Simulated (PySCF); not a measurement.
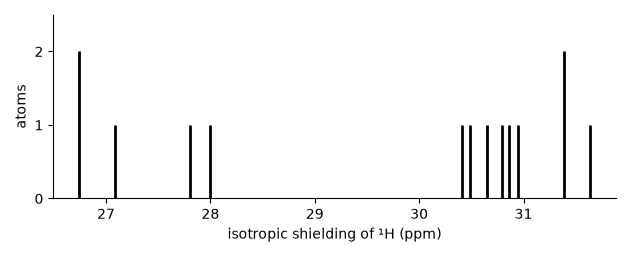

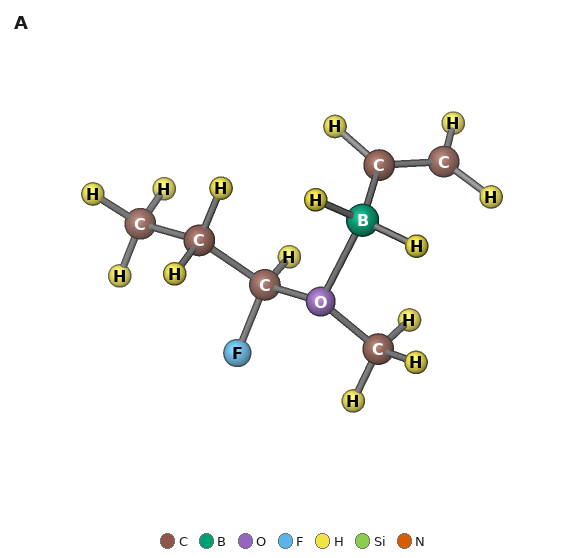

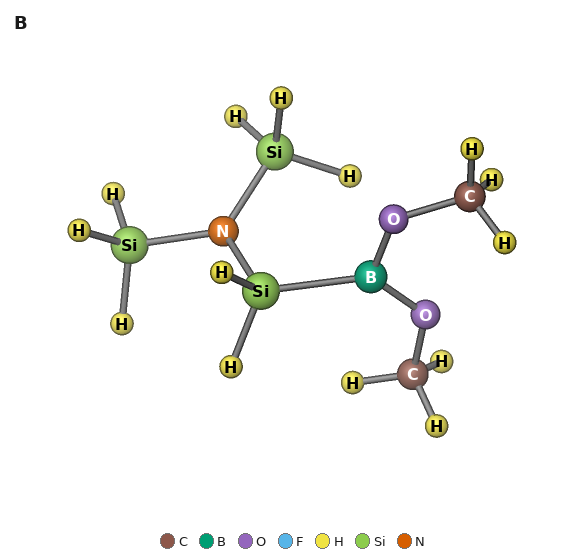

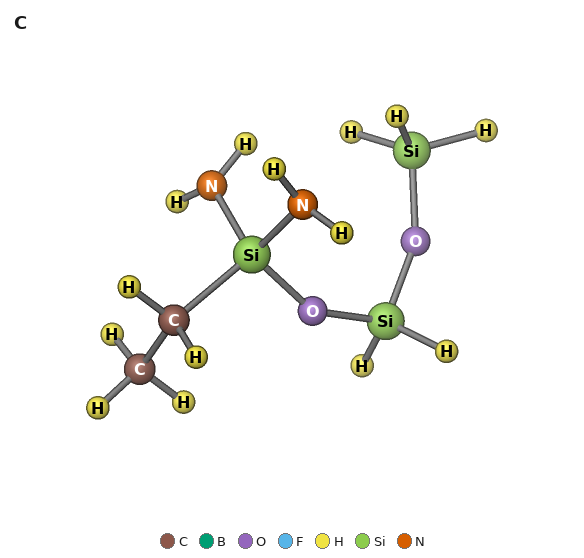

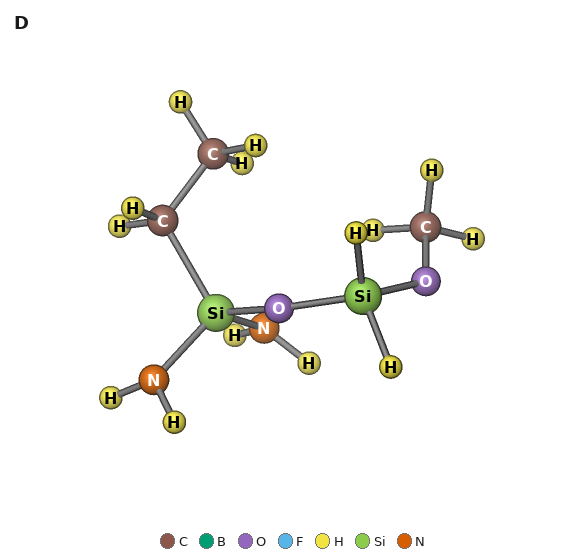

The sticks are computed shieldings of one of the molecules, for one fixed geometry (GFN2-xTB) with near-equal lines merged to their mean. Low shielding means a high chemical shift. Method: GIAO PBE0/pcSseg-1 NMR shielding, non-relativistic, gas phase (PySCF 2.14.0).

Question: Which molecule gives this pattern?

Answer: D, `CC[Si](N)(N)O[SiH2]OC`. Its 14 H atoms give lines at 26.74 (2 atoms), 27.08, 27.81, 28.00, 30.41, 30.49, 30.65, 30.79, 30.86, 30.95, 31.39 (2 atoms), 31.64 ppm.

The geometry is semi-empirical. Around B, Si such bond lengths and angles can be off by a tenth of an ångström or more and by several degrees, and values that hang on the shape move with them.

Run times: 4 timed runs behind this (PBE0/pcSseg-1 NMR shielding; inputs of 23 atoms) took 88 s to 2.3 min of wall time each, on one thread of Arm Neoverse N1. The hosts were shared, so the times are rough.
